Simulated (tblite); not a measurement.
C$_{2}$H$_{6}$B$_{3}$NO$_{4}$: frequency calculation

System: C$_{2}$H$_{6}$B$_{3}$NO$_{4}$, SMILES CC(=O)NB1OBOBO1.
Method: GFN2-xTB harmonic vibrations, gas phase (tblite 0.8.0).

It belongs to a series of runs on one base structure; here: H on B replaced by NHCOCH3.

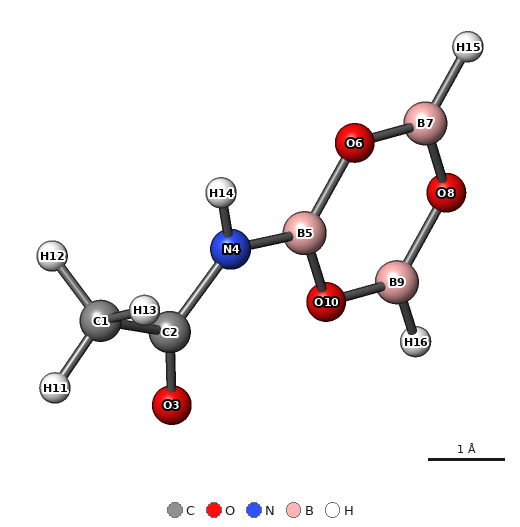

**Figure 1.** The structure as given in the input (ball-and-stick view, seen at a tilt; atoms are numbered from 1 in the order of the input).

Input
```
{"job": {"kind": "ir", "xc": "GFN2-xTB", "basis": "xTB"}, "charge": 0, "multiplicity": 1}
C     -3.050071     0.193014     0.634964
C     -1.820825     0.302324    -0.241826
O     -1.847544     0.672164    -1.384621
N     -0.660523    -0.071257     0.412176
B      0.679885    -0.097004    -0.095164
O      1.664229    -0.506058     0.775935
B      2.953661    -0.543265     0.349929
O      3.263524    -0.184410    -0.923434
B      2.284976     0.214960    -1.785792
O      0.998042     0.257796    -1.366637
H     -3.924340     0.499803     0.068646
H     -2.943125     0.832714     1.508213
H     -3.178583    -0.834528     0.968066
H     -0.777882    -0.358414     1.373779
H      3.793475    -0.885739     1.088588
H      2.557501     0.516844    -2.880897
```

The first line tells a small driver script what to run in tblite; the rest is the geometry in Å.

Machine: 1 CPU thread, shared host.

Command:
```bash
OMP_NUM_THREADS=1 python <driver script> task.json out
```

What the program printed
```
mode    cm-1     km/mol
  1      49.3      7.08
  2      63.8      0.10
  3      99.8      3.71
  4     112.0      0.06
  5     155.0      0.13
  6     238.9      0.03
  7     298.1      0.19
  8     309.5      1.20
  9     346.2      0.27
 10     483.8     32.25
 11     529.4     26.68
 12     562.0      4.92
 13     622.3     22.31
 14     622.8      4.33
 15     668.0    148.56
 16     754.7      8.62
 17     774.1    247.09
 18     790.2      1.92
 19     804.0      9.79
 20     934.6     18.24
 21     940.2      1.49
 22     989.5     17.60
 23    1001.2     35.48
 24    1004.7      9.63
 25    1030.0      3.10
 26    1085.0      3.67
 27    1116.8      7.74
 28    1174.8    360.90
 29    1221.6    166.02
 30    1265.1    684.70
 31    1305.8   1065.88
 32    1365.9     33.14
 33    1371.8    725.77
 34    1454.0      4.81
 35    1465.1     11.09
 36    1785.2    449.14
 37    2646.1    152.12
 38    2662.1    114.14
 39    3029.2     12.83
 40    3031.7      6.66
 41    3069.1      6.63
 42    3442.9      6.33
```

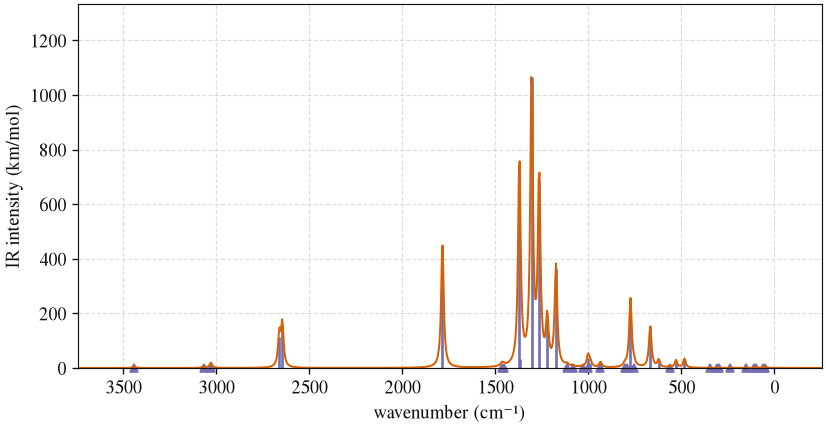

**Figure 2.** Harmonic infrared spectrum, unscaled: sticks (degenerate modes added up, dark ones marked on the axis) with a Lorentzian envelope of 16 cm⁻¹ full width, scaled to the tallest stick. 42 modes from 49 to 3443 cm⁻¹, none imaginary. The strongest line is at 1306 cm⁻¹ (1066 km/mol).

Summary

- outcome: converged
- total energy: −831.2695 eV
- zero-point energy: 66.7270 kcal/mol
- wall time: 0.51 s
- peak memory: 0.18 GiB

Hardware: one thread of Arm Neoverse V1. The machine was shared with other jobs.
